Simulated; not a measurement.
# Calculations on CH9AsSSi2

**1. Relaxation**

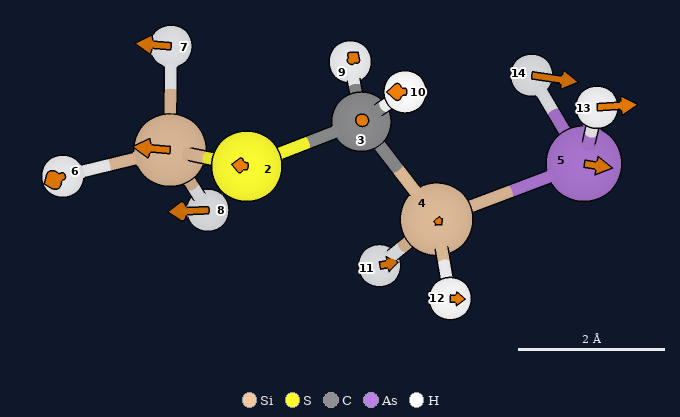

This is a relaxation of CH9AsSSi2. The starting structure is drawn; orange arrows show the displacements, magnified 3 times. The two geometries are superimposed by the best rigid fit.

A ball-and-stick model, seen face on.

The run was meant to prepare an end point of a later path (inversion) calculation, from a guessed geometry; whether the relaxed structure still is that end point isn't judged here.

The calculation used an electronic-structure code, RKS B3LYP-D4/def2-SVP.

Input file:
```yaml
crystal:
  periodic: [false, false, false]
  atoms:
    - { symbol: Si, position_ang: [-1.6627, 1.8531, 0.5181] }
    - { symbol: S, position_ang: [-0.1653, 1.0829, 1.7673] }
    - { symbol: C, position_ang: [0.7506, 0.2854, 0.4156] }
    - { symbol: Si, position_ang: [0.206, -1.4316, 0.1164] }
    - { symbol: As, position_ang: [1.4157, -2.4655, -1.5428] }
    - { symbol: H, position_ang: [-2.6381, 2.7078, 1.325] }
    - { symbol: H, position_ang: [-1.0828, 2.7657, -0.5152] }
    - { symbol: H, position_ang: [-2.418, 0.8281, -0.1504] }
    - { symbol: H, position_ang: [0.7637, 0.8946, -0.4657] }
    - { symbol: H, position_ang: [1.8428, 0.1973, 0.7766] }
    - { symbol: H, position_ang: [-1.2772, -1.3844, -0.3045] }
    - { symbol: H, position_ang: [0.2376, -2.2184, 1.3775] }
    - { symbol: H, position_ang: [2.697, -1.9651, -0.8683] }
    - { symbol: H, position_ang: [1.3177, -1.1791, -2.4208] }
basis:
  gaussian: { orbitals: def2-SVP }
hamiltonian:
  xc: b3lyp
  dispersion: d4
relax:
  f_tol: 0.015
  max_steps: 40
```

Launched with:
```bash
dft run input.yaml --threads 2 --pin off --max-ram 3072MiB --backend cpu --events-out ev --progress --plain --runs-dir out
```

Q: What did the optimiser do to the structure, and how much energy did it gain?

A: After 6 accepted moves (7 points after the start) the energy has fallen by 33.8 kJ/mol. The largest force component goes from 2.4 to 0.0032 eV/Å. The line search rejected the trial step at point 6 of the run, counted from 0. The largest move after the best rigid fit is that of H14, 0.22 Å. By element the largest moves are H 0.22 Å, Si 0.18 Å, As 0.14 Å, S 0.09 Å, C 0.07 Å. Among the contacts that change: Si4–As5 2.299 → 2.394 Å, C3–Si4 1.826 → 1.897 Å, Si1–S2 2.097 → 2.154 Å, Si1–H8 1.438 → 1.491 Å. Among the angles between lasting bonds that change: Si1–S2–C3 94.5° → 100.6°, S2–Si1–H6 110.3° → 105.4°, H6–Si1–H7 105.7° → 110.4°. Cost: 37 s on 2 threads of Intel(R) Xeon(R) Platinum 8375C CPU @ 2.90GHz (Ice Lake), with other jobs on the host, peak memory 0.45 GiB.

**2. Relaxation**

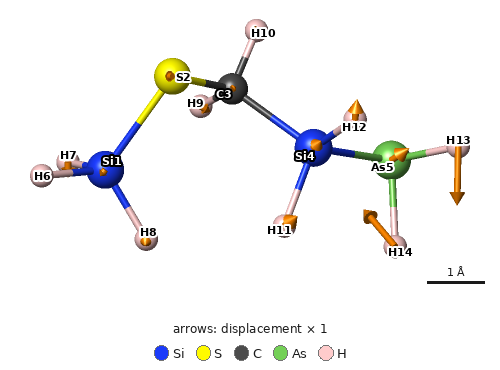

This is a relaxation of CH$_{9}$AsSSi$_{2}$. The starting structure is drawn; orange arrows show the displacements, at their true length. The two geometries are superimposed by the best rigid fit.

Style: ball-and-stick. Shown at a tilt.

The run was meant to prepare an end point of a later path (inversion) calculation, from a guessed geometry; whether the relaxed structure still is that end point isn't judged here.

Computed with RKS B3LYP-D4/def2-SVP.

The input:
```yaml
crystal:
  periodic: [false, false, false]
  atoms:
    - { symbol: Si, position_ang: [-1.6627, 1.8531, 0.5181] }
    - { symbol: S, position_ang: [-0.1653, 1.0829, 1.7673] }
    - { symbol: C, position_ang: [0.7506, 0.2854, 0.4156] }
    - { symbol: Si, position_ang: [0.206, -1.4316, 0.1164] }
    - { symbol: As, position_ang: [1.4157, -2.4655, -1.5428] }
    - { symbol: H, position_ang: [-2.6381, 2.7078, 1.325] }
    - { symbol: H, position_ang: [-1.0828, 2.7657, -0.5152] }
    - { symbol: H, position_ang: [-2.418, 0.8281, -0.1504] }
    - { symbol: H, position_ang: [0.7637, 0.8946, -0.4657] }
    - { symbol: H, position_ang: [1.8428, 0.1973, 0.7766] }
    - { symbol: H, position_ang: [-1.2772, -1.3844, -0.3045] }
    - { symbol: H, position_ang: [0.2376, -2.2184, 1.3775] }
    - { symbol: H, position_ang: [1.51902, -3.70231, -0.64464] }
    - { symbol: H, position_ang: [0.09324, -2.98486, -2.18831] }
basis:
  gaussian: { orbitals: def2-SVP }
hamiltonian:
  xc: b3lyp
  dispersion: d4
relax:
  f_tol: 0.015
  max_steps: 40
```

Launched with:
```bash
dft run input.yaml --threads 2 --pin off --max-ram 3072MiB --backend cpu --events-out ev --progress --plain --runs-dir out
```

Question: What did the optimiser do to the structure, and how much energy did it gain?

Answer: H14 moves most after the best rigid fit: 1.12 Å. Largest moves by element: H 1.12 Å, As 0.45 Å, Si 0.29 Å, S 0.19 Å, C 0.08 Å. Some distances before and after: Si4–As5 2.299 → 2.397 Å, C3–Si4 1.826 → 1.898 Å, Si1–S2 2.097 → 2.154 Å, Si1–H8 1.438 → 1.492 Å. Among the angles between lasting bonds that change: Si1–S2–C3 94.5° → 100.6°, S2–Si1–H6 110.3° → 105.4°, Si4–C3–H10 105.2° → 109.9°. Among other motions, groups turn about Si4–As5 by about 60°. Over 26 accepted moves (27 points after the start) the energy falls by 41.1 kJ/mol. The largest force component goes from 2.5 to 0.0099 eV/Å. The line search rejected the trial step at point 13 of the run, counted from 0. The forces were under the threshold at step 7 (counted from 0), but the run went on from there. The run took 120 s on 2 threads of Intel(R) Xeon(R) Platinum 8375C CPU @ 2.90GHz (Ice Lake), on a shared host, peak memory 0.45 GiB.

**3. Path**

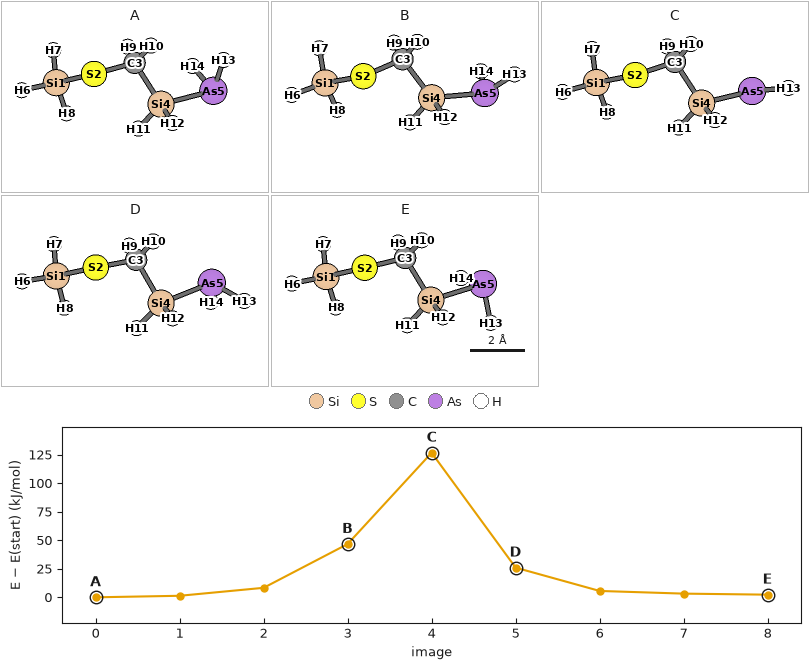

NEB run on CH$_{9}$AsSSi$_{2}$. Images are numbered from 0 (start) to 8 (end). Frames A to E are images 0, 3, 4, 5, 8. A ball-and-stick model, seen face on.

Method: RKS B3LYP-D4/def2-SVP. Run with 7 movable images; climbing image; force threshold 0.05 eV/Å; iteration limit 36; starting path by image-dependent pair potential.

> Describe the mechanism and the energy profile.

The motion is an umbrella inversion at As5. No bond forms or breaks between the ends. Among the angles between lasting bonds that change up to the highest image: Si4–As5–H14 91.9° → 125.1°, Si4–As5–H13 92.1° → 123.7°. Forward barrier 126.7 kJ/mol, backward barrier 124.4 kJ/mol, with image 4 at the top; the reaction energy is +2.3 kJ/mol. The band converged in 18 iterations, with a climbing image at the top. At the top, the vibrational analysis gives one imaginary mode (722i cm⁻¹), as a transition state must have.
